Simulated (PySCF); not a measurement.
**One shape, several levels: C3H6CuN (Cu(CNMe)Me)**

Aim: a comparison of 6 runs (HF/3-21G, HF/def2-SVP, B3LYP/6-31G*, BP86/6-31G*, PBE0/def2-SVPD) of C3H6CuN (Cu(CNMe)Me). The job is set up through a Python script.

Program for the calculation: PySCF 2.14.0.

### 1 Starting point

C3H6CuN has 11 atoms, charge 0, and is taken as a singlet. As SMILES, `C[N+]#[C-]->[Cu][CH3]`. Geometry: a GFN2-xTB relaxation, a rough one for these elements and not checked as a minimum.

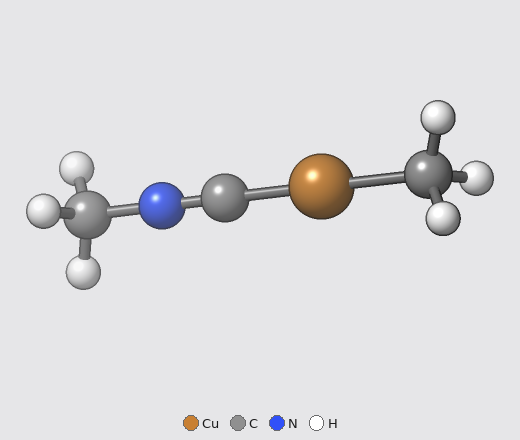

The structure, seen from a chosen angle (copper orange, carbon grey, nitrogen blue, hydrogen white).

### 2 Energy and gradient at HF/3-21G (run 1)

Contents of input.py:

```python
from pyscf import gto, scf

mol = gto.M(
    atom=[
    ('Cu', (0.012200, 0.000120, -1.267780)),
    ('C', (0.013590, 0.003880, 0.528670)),
    ('N', (-0.000770, -0.003870, 1.694650)),
    ('C', (-0.008640, -0.003130, 3.082330)),
    ('H', (-0.524230, 0.889670, 3.441640)),
    ('H', (1.018420, -0.004650, 3.452700)),
    ('H', (-0.527440, -0.893090, 3.443870)),
    ('C', (0.005480, 0.002540, -3.257920)),
    ('H', (-0.998070, -0.009020, -3.702180)),
    ('H', (0.515410, -0.858690, -3.708140)),
    ('H', (0.494060, 0.876250, -3.707860)),
],
    verbose=3,
    max_memory=1860,
    basis='3-21g',
    charge=0,
)

mf = scf.RHF(mol)
mf.conv_tol = 1e-10
mf.kernel()
if not mf.converged:
    mf = mf.newton().run(mf.mo_coeff, mf.mo_occ)

etot = mf.e_tot
print('E = %.10f Eh' % etot)
grad = mf.nuc_grad_method().kernel()
dip = mf.dip_moment()
pop, q = mf.mulliken_pop()
```

Launch:

```bash
$ OMP_NUM_THREADS=1 python input.py
```

Output:

```text
converged SCF energy = -1801.29162542029
[... 9 lines left out ...]
Dipole moment(X, Y, Z, Debye): -0.00854, -0.00464,  8.64699
[... 87 lines left out ...]
charge of   10H =      0.12350
```

Run time: 3.9 s. Hardware: 1 thread of Intel Xeon at 2.70GHz, shared host; peak memory 0.15 GiB.

### 3 Energy and gradient at HF/def2-SVP (run 2)

Contents of geometry.xyz:

```xyz
11

Cu     0.012200     0.000120    -1.267780
C      0.013590     0.003880     0.528670
N     -0.000770    -0.003870     1.694650
C     -0.008640    -0.003130     3.082330
H     -0.524230     0.889670     3.441640
H      1.018420    -0.004650     3.452700
H     -0.527440    -0.893090     3.443870
C      0.005480     0.002540    -3.257920
H     -0.998070    -0.009020    -3.702180
H      0.515410    -0.858690    -3.708140
H      0.494060     0.876250    -3.707860
```

Contents of job.py:

```python
# Cu(CNMe)Me
import pyscf.grad
from pyscf import gto, scf

molecule = gto.M(
    atom='geometry.xyz',
    max_memory=1860,
    basis='def2-svp',
    verbose=4,
)

calc0 = scf.RHF(molecule)
calc0.conv_tol = 1e-10
calc0.kernel()
if not calc0.converged:
    calc0 = calc0.newton().run(calc0.mo_coeff, calc0.mo_occ)

e_tot = calc0.e_tot
print('E(%s) = %.9f' % ('HF', e_tot))
grad = calc0.Gradients().kernel()
calc0.analyze()
```

Launch:

```bash
$ OMP_NUM_THREADS=1 python job.py
```

Output:

```text
PySCF version 2.14.0

[... 104 lines left out ...]
MO #12  energy= -3.31954053367838  occ= 2
[... 20 lines left out ...]
MO #33  energy= 0.117640200082385  occ= 0
[... 20 lines left out ...]
MO #54  energy= 0.814693726746383  occ= 0
[... 20 lines left out ...]
MO #75  energy= 1.67380845323517   occ= 0
[... 20 lines left out ...]
MO #96  energy= 2.65462628179353   occ= 0
[... 20 lines left out ...]
MO #117 energy= 6.42575965354206   occ= 0
[... 131 lines left out ...]
Dipole moment(X, Y, Z, Debye): -0.01310, -0.00861,  9.35916
```

Wall time 20 s (1 thread of Intel Xeon at 2.70GHz, shared host); peak memory 0.3 GiB.

### 4 Energy and forces at B3LYP/6-31G(d) (spherical functions) (run 3)

Contents of start.xyz:

```xyz
11

Cu     0.012200     0.000120    -1.267780
C      0.013590     0.003880     0.528670
N     -0.000770    -0.003870     1.694650
C     -0.008640    -0.003130     3.082330
H     -0.524230     0.889670     3.441640
H      1.018420    -0.004650     3.452700
H     -0.527440    -0.893090     3.443870
C      0.005480     0.002540    -3.257920
H     -0.998070    -0.009020    -3.702180
H      0.515410    -0.858690    -3.708140
H      0.494060     0.876250    -3.707860
```

Contents of job.py:

```python
from pyscf import gto, dft

mol = gto.M(
    atom='start.xyz',
    max_memory=1860,
    spin=0,
    verbose=4,
    basis='6-31g*',
)

mf = dft.RKS(mol)
mf.xc = 'b3lyp'
mf.grids.level = 5
mf.conv_tol = 1e-10
mf.kernel()
if not mf.converged:
    mf = mf.newton().run(mf.mo_coeff, mf.mo_occ)

e_final = mf.e_tot
print('Final energy', e_final)
grad = mf.nuc_grad_method().kernel()
mf.analyze()
```

Launch:

```bash
$ OMP_NUM_THREADS=1 python job.py
```

Output:

```text
PySCF version 2.14.0

[... 116 lines left out ...]
MO #7   energy= -10.2679952536973  occ= 2
[... 18 lines left out ...]
MO #26  energy= -0.231527011367223 occ= 2
[... 18 lines left out ...]
MO #45  energy= 0.298390361894466  occ= 0
[... 18 lines left out ...]
MO #64  energy= 0.944433297003098  occ= 0
[... 18 lines left out ...]
MO #83  energy= 2.04632799136478   occ= 0
[... 18 lines left out ...]
MO #102 energy= 3.66864828586806   occ= 0
[... 116 lines left out ...]
Dipole moment(X, Y, Z, Debye): -0.01733, -0.00754,  6.93385
```

Wall time 81 s (1 thread of Intel Xeon at 2.70GHz, shared host); peak memory 1 GiB.

Runs 4 to 5 aren't shown in full; the table further down has their settings and results.

### 5 Energy and forces at PBE0/def2-SVPD (run 6)

Contents of calc.py:

```python
from pyscf import gto, dft

mol = gto.M(
    atom='''
Cu   0.012200   0.000120  -1.267780
C    0.013590   0.003880   0.528670
N   -0.000770  -0.003870   1.694650
C   -0.008640  -0.003130   3.082330
H   -0.524230   0.889670   3.441640
H    1.018420  -0.004650   3.452700
H   -0.527440  -0.893090   3.443870
C    0.005480   0.002540  -3.257920
H   -0.998070  -0.009020  -3.702180
H    0.515410  -0.858690  -3.708140
H    0.494060   0.876250  -3.707860
''',
    max_memory=1860,
    charge=0,
    verbose=4,
    basis='def2-svpd',
)

ks = dft.RKS(mol)
ks.xc = 'pbe0'
ks.grids.level = 5
ks.conv_tol = 1e-10
ks.kernel()
if not ks.converged:
    ks = ks.newton().run(ks.mo_coeff, ks.mo_occ)

energy = ks.e_tot
print(f'total energy: {energy:.8f} hartree')
grad = ks.nuc_grad_method().kernel()
dip = ks.dip_moment()
pop, q = ks.mulliken_pop()
```

Launch:

```bash
$ OMP_NUM_THREADS=1 python calc.py
```

Output:

```text
PySCF version 2.14.0

[... 84 lines left out ...]
converged SCF energy = -1812.37095471444
total energy: -1812.37095471 hartree
[... 12 lines left out ...]
Dipole moment(X, Y, Z, Debye): -0.01728, -0.00823,  8.23725
[... 174 lines left out ...]
charge of   10H =     -0.13976
```

Wall time 2 min (1 thread of Intel Xeon at 2.70GHz, shared host); peak memory 2 GiB.

### 6 The series

| run | level | integration grid | Cartesian functions | energy (Eh) | dipole moment (D) | HOMO energy (eV) | LUMO energy (eV) | wall time |
| --- | --- | --- | --- | --- | --- | --- | --- | --- |
| 1 | HF/3-21G | – | no | -1801.291625 | 8.65 | -7.37 | -0.02 | 3.9 s |
| 2 | HF/def2-SVP | – | no | -1810.066449 | 9.36 | -7.90 | 2.45 | 20 s |
| 3 | B3LYP/6-31G* (spherical functions) | 5 | no | -1812.923415 | 6.93 | -5.40 | -0.78 | 81 s |
| 4 | BP86/6-31G* (spherical functions) | 5 | no | -1813.134143 | 6.28 | -4.28 | -1.46 | 93 s |
| 5 | B3LYP/6-31G* (Cartesian functions) | 5 | yes | -1812.933220 | 6.92 | -5.39 | -0.78 | 1.8 min |
| 6 | PBE0/def2-SVPD | 5 | no | -1812.370955 | 8.24 | -5.75 | -0.95 | 2 min |

### 7 What came out

| quantity | value |
| --- | --- |
| run 6: total energy | -1812.37095 Eh |
| run 6: dipole moment | 8.24 D |
| run 6: HOMO energy | -5.75 eV |
| run 6: LUMO energy | -0.95 eV |
| run 6: HOMO–LUMO gap | 4.80 eV |
| run 6: largest force on an atom | 1.651 eV/Å |

**Reading.** The dipole moment (its size) runs from 6.28 D (BP86/6-31G*) to 9.36 D (HF/def2-SVP). The two ends differ in method and basis. The HOMO–LUMO gap runs from 2.81 eV (BP86/6-31G*) to 10.35 eV (HF/def2-SVP). Totals of different functionals can't be ranked against each other. All runs together took 7.1 min, the longest 2 min.
